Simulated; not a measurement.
# Ag(111) with 4 layers of random Ag-Li, 2x2: scattering by chemical disorder

How strongly does chemical disorder scatter in Ag(111) with 4 layers of random Ag-Li, 2x2?

Main program and level: unnamed code; plane-wave DFT, PBE, PAW files; ballistic transport by layer matching (Landauer), zero bias; PAW set soft_1.

## 1. The structure

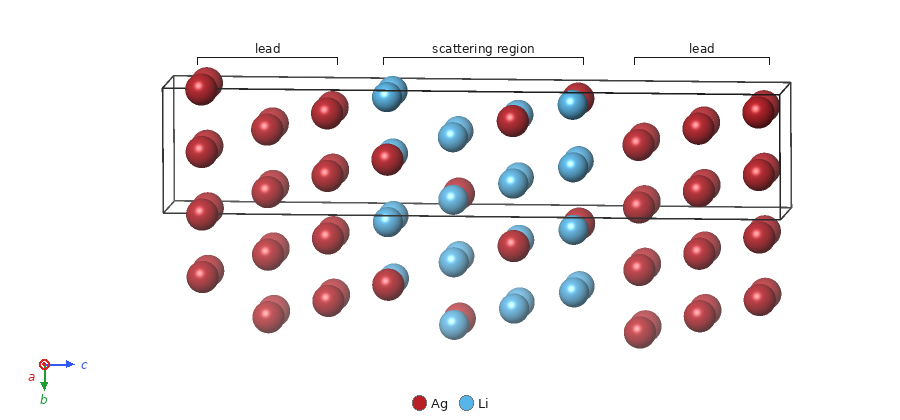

The starting structure, seen from the side, with the c axis across the page (silver red, lithium blue). 1×2×1 cells are drawn.

The cell holds 40 atoms: 28 Ag and 12 Li. Its edges and angles: a = 5.779 Å, b = 5.779 Å, c = 23.651 Å, α = 93.5°, β = 86.5°, γ = 120.0°. It derives from Ag. Regions: lead, 24 atoms (24 Ag); scattering region, 16 atoms (12 Li and 4 Ag). The structure is stacked along c, and the current runs across the ab planes.

## 2. With 4 alloy layers

In 4 layers a share of 0.75 of the sites is given to Li at random. The layers about the cell's end stay perfect and serve as the lead. Disorder leaves little or no symmetry, which makes such runs dear. Energies from -0.05 to 0.05 eV in steps of 0.05 eV are too few for the program's thermal sum, so it prints no conductance; for a metal the transmission near the Fermi level serves, at a fraction of the cost.

File input.yaml:

```yaml
crystal:
  lattice:
    - [5.7787594586, 0.0, 0.0]
    - [-2.8893797293, 5.0045524935, 0.0]
    - [1.4446898646, -0.8340920822, 23.5916866996]
  atoms:
    - { symbol: Ag, position: [0.9916666667, 0.0083333333, 0.05] }
    - { symbol: Ag, position: [0.9916666667, 0.5083333333, 0.05] }
    - { symbol: Ag, position: [0.4916666667, 0.0083333333, 0.05] }
    - { symbol: Ag, position: [0.4916666667, 0.5083333333, 0.05] }
    - { symbol: Ag, position: [0.1416666667, 0.3583333333, 0.15] }
    - { symbol: Ag, position: [0.1416666667, 0.8583333333, 0.15] }
    - { symbol: Ag, position: [0.6416666667, 0.3583333333, 0.15] }
    - { symbol: Ag, position: [0.6416666667, 0.8583333333, 0.15] }
    - { symbol: Ag, position: [0.2916666667, 0.2083333333, 0.25] }
    - { symbol: Ag, position: [0.2916666667, 0.7083333333, 0.25] }
    - { symbol: Ag, position: [0.7916666667, 0.2083333333, 0.25] }
    - { symbol: Ag, position: [0.7916666667, 0.7083333333, 0.25] }
    - { symbol: Li, position: [0.9416666667, 0.0583333333, 0.35] }
    - { symbol: Ag, position: [0.9416666667, 0.5583333333, 0.35] }
    - { symbol: Li, position: [0.4416666667, 0.0583333333, 0.35] }
    - { symbol: Li, position: [0.4416666667, 0.5583333333, 0.35] }
    - { symbol: Li, position: [0.0916666667, 0.4083333333, 0.45] }
    - { symbol: Ag, position: [0.0916666667, 0.9083333333, 0.45] }
    - { symbol: Li, position: [0.5916666667, 0.4083333333, 0.45] }
    - { symbol: Li, position: [0.5916666667, 0.9083333333, 0.45] }
    - { symbol: Li, position: [0.2416666667, 0.2583333333, 0.55] }
    - { symbol: Li, position: [0.2416666667, 0.7583333333, 0.55] }
    - { symbol: Ag, position: [0.7416666667, 0.2583333333, 0.55] }
    - { symbol: Li, position: [0.7416666667, 0.7583333333, 0.55] }
    - { symbol: Li, position: [0.8916666667, 0.1083333333, 0.65] }
    - { symbol: Li, position: [0.8916666667, 0.6083333333, 0.65] }
    - { symbol: Ag, position: [0.3916666667, 0.1083333333, 0.65] }
    - { symbol: Li, position: [0.3916666667, 0.6083333333, 0.65] }
    - { symbol: Ag, position: [0.0416666667, 0.4583333333, 0.75] }
    - { symbol: Ag, position: [0.0416666667, 0.9583333333, 0.75] }
    - { symbol: Ag, position: [0.5416666667, 0.4583333333, 0.75] }
    - { symbol: Ag, position: [0.5416666667, 0.9583333333, 0.75] }
    - { symbol: Ag, position: [0.1916666667, 0.3083333333, 0.85] }
    - { symbol: Ag, position: [0.1916666667, 0.8083333333, 0.85] }
    - { symbol: Ag, position: [0.6916666667, 0.3083333333, 0.85] }
    - { symbol: Ag, position: [0.6916666667, 0.8083333333, 0.85] }
    - { symbol: Ag, position: [0.8416666667, 0.1583333333, 0.95] }
    - { symbol: Ag, position: [0.8416666667, 0.6583333333, 0.95] }
    - { symbol: Ag, position: [0.3416666667, 0.1583333333, 0.95] }
    - { symbol: Ag, position: [0.3416666667, 0.6583333333, 0.95] }
kpoints:
  mp_grid: { grid: [4, 4, 1] }
hamiltonian:
  xc: pbe
  pseudopotentials: { kind: paw, paw: { folder: soft_1 } }
scf:
  occupations: { method: fermi_dirac, width: 0.1 }
output:
  transmission: { leads: [[0, 4]], kmesh: [8, 8], e_range: [-0.05, 0.05], de: 0.05 }
  write_potential: true
  write_density: true
  volumetric_format: npy
```

Launch:

```
> dft run input.yaml --threads 4 --pin off --max-ram 15360MiB --backend cpu --events-out ev --progress --plain --runs-dir out
```

Numbers of over 12 decimals in the logs are rounded to 6 here.

The program printed:

```text
Engine: dft, x86_64-unknown-linux-gnu
Pseudopotentials: kind: paw
Pseudopotential: Ag, paw, valence charge 19, recommended cutoff 420 eV (normal), soft_1/Ag.paw
Pseudopotential: Li, paw, valence charge 3, recommended cutoff 420 eV (normal), soft_1/Li.paw
Functional definition: PBE
  parameter kappa = 0.804
  parameter beta = 0.066725
  exchange = pbe_x(kappa = kappa, mu = beta*pi^2/3)
  correlation = pbe_c(beta = beta)
Crystal: 40 atoms, lattice volume = 682.274 Å³
Basis set: ecut = 420 eV, 13363 PW (Γ)
Bands: 341, of which v1, the nominal top of the filled ones, is band 284 counted from 1 (283 counted from 0)
Symmetry: 2 space group operations
Space group: C2 (ITA 5), of the structure as read, at distance tolerance 8.8e-5 Å
k-points: 7 of 16 (time reversal used)
Non-local potential: Ag, projectors of the file, l = 0: 3, l = 1: 2, l = 2: 2, l = 3: 1
Non-local potential: Li, projectors of the file, l = 0: 3, l = 1: 2, l = 2: 1
PAW form: soft (Blöchl's): semilocal exchange-correlation on the pseudo side does not see the compensation charge
PAW one-centre angular grid: Ag, 590 points (default); XC on 64 Gauss nodes
PAW one-centre angular grid: Li, 110 points (default); XC on 96 Gauss nodes
Initial density: superposition of atomic densities (chi_scale 0.1, normalization cell, long waves of neutral atoms (reshape's long-wave potential 8.16 eV rms, cloud 2.73 Å wide))
Initial wavefunctions: pseudopotential atomic-orbital guess
Functional: x = pbe(κ = 0.804, μ = 0.219515), c = pbe(β = 0.066725)
SCF iter   1: F=—  HF=-215019.138113 eV  |F-HF|=—  |Δ(HF+E_count)|=         —  Δρ=8.03e-2  dr2=5.49e2  ethr=3.10e-3  ⟨swp⟩=4.3  Hψ=7109  notcnv=0  defer=170
preconditioner: auto → Kerker (q_TF=auto, 2.646 Å⁻¹)  [metal: Δε(μ)=0.013 eV  Ē_g=7.681 eV  σ=0.100 eV  W_gap=0.03  n_scr=228 (ndim 8)  ℏωp=25.4 eV  f_vac=0.000  D(μ)=15.17/eV (n_scr^D=86)]
SCF iter   2: F=—  HF=-215002.755686 eV  |F-HF|=—  |Δ(HF+E_count)|=    1.64e1  Δρ=2.96e-2  dr2=2.43e2  ethr=3.10e-3  ⟨swp⟩=2.0  Hψ=4028  notcnv=0  defer=227
SCF iter   3: F=—  HF=-214997.178470 eV  |F-HF|=—  |Δ(HF+E_count)|=    5.58e0  Δρ=1.18e-2  dr2=6.12e1  ethr=3.10e-3  ⟨swp⟩=2.0  Hψ=2860  notcnv=0  defer=247
SCF iter   4: F=—  HF=-214995.879515 eV  |F-HF|=—  |Δ(HF+E_count)|=    1.30e0  Δρ=5.91e-3  dr2=3.03e-1  ethr=3.10e-3  ⟨swp⟩=2.0  Hψ=3014  notcnv=0  defer=247
SCF iter   5: F=—  HF=-214995.821892 eV  |F-HF|=—  |Δ(HF+E_count)|=   5.76e-2  Δρ=1.78e-3  dr2=6.19e-1  ethr=5.33e-5  ⟨swp⟩=2.3  Hψ=3132  notcnv=0  defer=238
SCF iter   6: F=—  HF=-214995.808594 eV  |F-HF|=—  |Δ(HF+E_count)|=   1.33e-2  Δρ=8.92e-4  dr2=1.89e-2  ethr=5.33e-5  ⟨swp⟩=1.0  Hψ=2149  notcnv=0  defer=238
SCF iter   7: F=—  HF=-214995.809033 eV  |F-HF|=—  |Δ(HF+E_count)|=   4.39e-4  Δρ=3.65e-4  dr2=2.24e-2  ethr=3.33e-6  ⟨swp⟩=1.1  Hψ=2151  notcnv=0  defer=238
SCF iter   8: F=—  HF=-214995.808421 eV  |F-HF|=—  |Δ(HF+E_count)|=   6.12e-4  Δρ=1.23e-4  dr2=2.47e-4  ethr=3.33e-6  ⟨swp⟩=1.0  Hψ=2149  notcnv=0  defer=238
SCF iter   9: F=—  HF=-214995.808399 eV  |F-HF|=—  |Δ(HF+E_count)|=   2.15e-5  Δρ=6.48e-5  dr2=1.07e-4  ethr=4.35e-8  ⟨swp⟩=2.0  Hψ=3330  notcnv=0  defer=238
SCF iter  10: F=—  HF=-214995.808421 eV  |F-HF|=—  |Δ(HF+E_count)|=   2.13e-5  Δρ=2.33e-5  dr2=4.51e-5  ethr=1.89e-8  ⟨swp⟩=2.0  Hψ=3573  notcnv=0  defer=238
SCF iter  11: F=—  HF=-214995.808556 eV  |F-HF|=—  |Δ(HF+E_count)|=   1.35e-4  Δρ=8.02e-6  dr2=7.82e-7  ethr=7.93e-9  ⟨swp⟩=1.0  Hψ=2348  notcnv=0  defer=238
SCF iter  12: F=-214995.808556 eV  HF=-214995.808556 eV  |F-HF|=6.16e-8  |Δ(HF+E_count)|=   6.34e-9  Δρ=2.87e-6  dr2=9.49e-8  ethr=1.76e-11  ⟨swp⟩=8.9  Hψ=10586  notcnv=0
SCF 1 converged in 12 iterations: F = -214995.808556 eV  dr2 = 9.49e-8
  greatest PAW one-centre occupation: 1.001 electrons in one spin orbital (limit 2), on the Ag atom at site 22 (counted from 0), in its partial waves of l = 0
transmission: 108 of 1020 steps passed
transmission: 207 of 1020 steps passed
[...]
transmission: 1020 of 1020 steps passed
SCF converged after 12 iterations
Free energy (F): -214995.808556 eV
Harris-Foulkes:  -214995.808556 eV  (|F-HF|=6.16e-8)
Internal energy: -214995.310048 eV  (E = F + TS)
E sigma→0 (E₀):  -214995.559302 eV
Entropy (-TS):   -0.498508 eV (-12.463 meV/atom)
Fermi energy:    12.498928 eV
--- Per-component energies (eV) ---
  E_band       = -9810.454164
  E_kinetic    = 13293.019280
  E_local      = -234927.891691  (includes V_loc(G=0)·N_el)
  E_nonlocal   = 647.592410
  E_hartree    = 115580.983754
  E_xc         = -4560.236083
  E_vxc        = -5774.764391  (∫ρ·V_xc dr)
  E_paw        = -111037.343861  (= ΣΔE_a)
  E_vpaw       = -14210.488053  (= ΣTr[D̂ρ^β])
  E_aug_tail   = 0.013713  (compensation charges beyond the density's cutoff)
  E_ewald      = 6008.552428
  E_smearing   = -0.498508  (= −TS)
  E_closure    = -0.000000  (closes the sum)
  Σ components = -214995.808556   (vs F -214995.808556, Δ=0.00e0)
--- Band table (eV; the first three rows and the last of 7) ---
  k-point 0: bands = [... 280 lower, 12.6246, 12.6448, 12.8304, 12.8565, 12.9577, 13.0924, 13.1370, 13.3212, ... 53 higher]
  k-point 1: bands = [... 280 lower, 12.1746, 12.2068, 12.2751, 12.4048, 12.4794, 12.5651, 12.8254, 12.9098, ... 53 higher]
  k-point 2: bands = [... 280 lower, 12.0519, 12.1090, 12.2103, 12.2601, 12.5596, 12.6038, 12.7825, 12.8851, ... 53 higher]
  k-point 6: bands = [... 280 lower, 12.0842, 12.1253, 12.1387, 12.1987, 12.5901, 12.7192, 12.7660, 12.8227, ... 53 higher]
--- Transmission ---
  basis      : 253 plane waves across, 30 finite elements along
  points     : 34, standing for a mesh of 8 x 8
  energies   : 3 from -0.050000 to 0.050000 eV about the Fermi level, 0.050000 eV apart; the leads are filled to 0.000000 eV, and channels, transmission and decay are at 0.000000 eV
  crystal 0  : Ag4, at the sites [0, 4], period 2.3592 Å, over 14.16 Å; its Hamiltonian steps by up to 10.0 meV
    offset         : up to 0.0000 Å between an atom of the period and one for which it stands
    channels       : 3.234375e0 a spin
    conductance    : none, the energies end too early or step too widely for 300 K: set another output.transmission.e_range or a lower de, or, where they end at an eighth of basis.ecutwfc, a higher one
  junction   : crystal 0 to crystal 0, 0.70 to 21.93 Å
    transmission   : 2.510914e0 a spin
    conductance    : none, the energies end too early or step too widely for 300 K: set another output.transmission.e_range or a lower de, or, where they end at an eighth of basis.ecutwfc, a higher one
```

Elapsed: 3.9 min, on 4 threads of Intel Xeon Platinum 8488C (Sapphire Rapids), shared host; peak memory 4.6 GiB; 13 min of CPU time.

Reading the cycles: dr2 is the Hartree energy of the density residual (eV), the measure of convergence; HF is the Harris–Foulkes estimate of the energy, which meets the free energy F at convergence.

Numbers from this step:

| Item | Value |
| --- | --- |
| free energy | -214995.8086 eV |
| energy at zero smearing | -214995.5593 eV |
| Fermi energy | 12.50 eV |
| cell area | 28.92 Å² |
| transmission per spin nearest the Fermi level | 2.511 |
| open channels per spin nearest the Fermi level | 3.234 |
| step of the lead's potential | 10 meV |

Per spin. Transmission, zone mean against energy, zero at the Fermi level:

```csv
energy (eV),"transmission, zone mean"
-0.0500,2.45
0.0000,2.51
0.0500,2.54
```

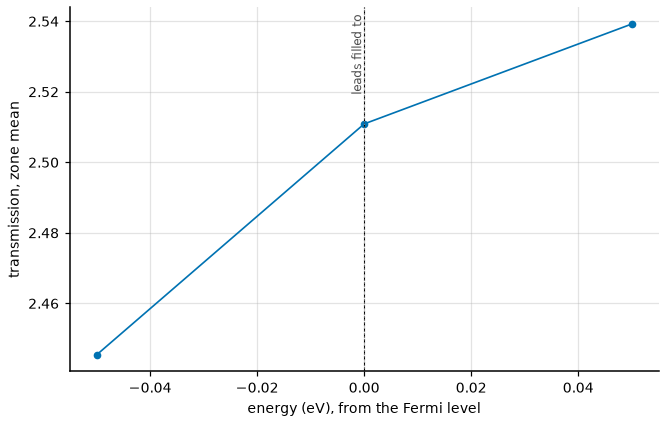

Transmission, zone mean, plotted against energy.

Per spin. The open channels, zone mean, lead stays at 3.23 for energy from -0.05 to 0.05 eV.

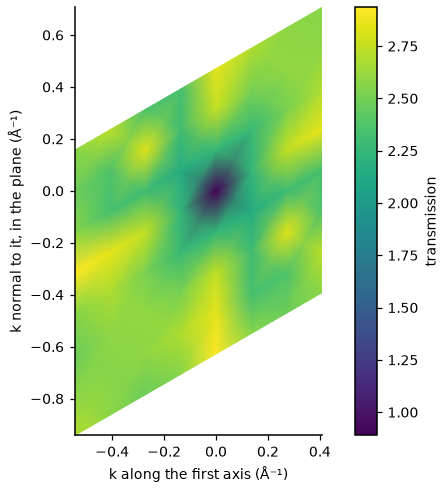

Transmission over k1 and k2. At 0.0000 eV from the Fermi level.

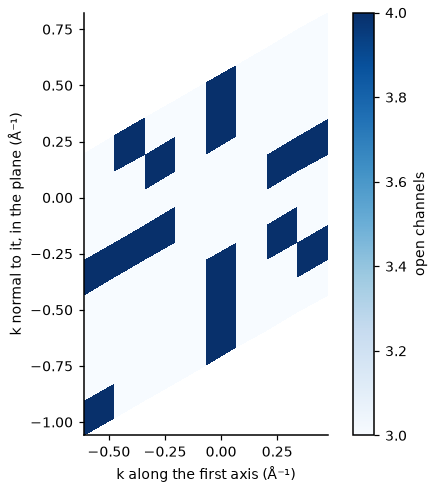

Open channels over k1 and k2. At 0.0000 eV from the Fermi level.

Over the solved energies the transmission per spin lies between 2.45 and 2.54, out of 3.23 channels of the lead on average (up to 3.23).

[end of part 1 of 2]

[Logs are printed without paths, hosts, clocks, repeated set-up lines and the standing remarks that a program may print on its own settings, such as how far it seeks lower states.]

[Hosts, paths, dates, database ids (printed as entryN), source tags and the programs' standing remarks are cut or masked in the printed files.]
